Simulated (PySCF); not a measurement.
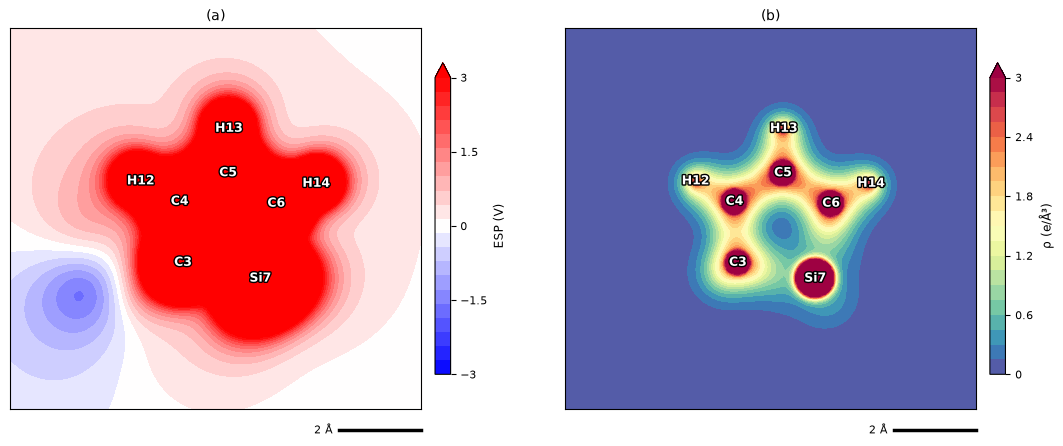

Figure 1: C₅H₉OSi (SMILES OC[C@H]1C=C[CH][SiH2]1) (doublet). (a) electrostatic potential; (b) total electron density on the plane of atoms Si7, C6 and H14.

Geometry: GFN2-xTB.

The calculation used PySCF, UKS B3LYP, pcH-1 on C H O Si, non-relativistic, mean-field spin-orbit, GIAO.

The calculation's input:

```
{"job": {"kind": "epr", "basis": "pcH-1"}, "charge": 0, "multiplicity": 2}
O     -2.520068    -1.125507     0.374533
C     -1.736371    -0.017417     0.004918
C     -0.333981    -0.011027     0.632142
C      0.507570    -1.114836     0.088643
C      1.648732    -0.763084    -0.585284
C      1.945537     0.591621    -0.664753
Si     0.652899     1.588489     0.228371
H     -2.074112    -1.928260     0.083506
H     -2.295310     0.855343     0.350020
H     -1.643071     0.041421    -1.089281
H     -0.476344    -0.166064     1.706756
H      0.219333    -2.147399     0.226485
H      2.289242    -1.514528    -1.027333
H      2.825011     0.936535    -1.181208
H     -0.113684     2.516283    -0.610120
H      1.097021     2.267374     1.451196
```

Launched as:

```sh
OMP_NUM_THREADS=1 python probes_run.py task.json out
```

> Read the bonding off the picture.

The plane passes through C, Si and H nuclei. C–C (1.37 Å): ρ at the midpoint is about 2.2 e/Å³. C–Si (1.86 Å): ρ is about 0.96 e/Å³ halfway. C–C (1.49 Å): the density is about 1.7 e/Å³ at the midpoint. C–Si (1.92 Å): the density is about 0.9 e/Å³ at the midpoint. Outside the dense part of the molecule the potential is most negative (−1.6 V) near O1, which lies off the plane.

Cost: the PySCF run behind this (16 atoms in its input) took 79 s on one thread of Arm Neoverse V1, with a peak memory of 1 GiB. The host was shared with other jobs.
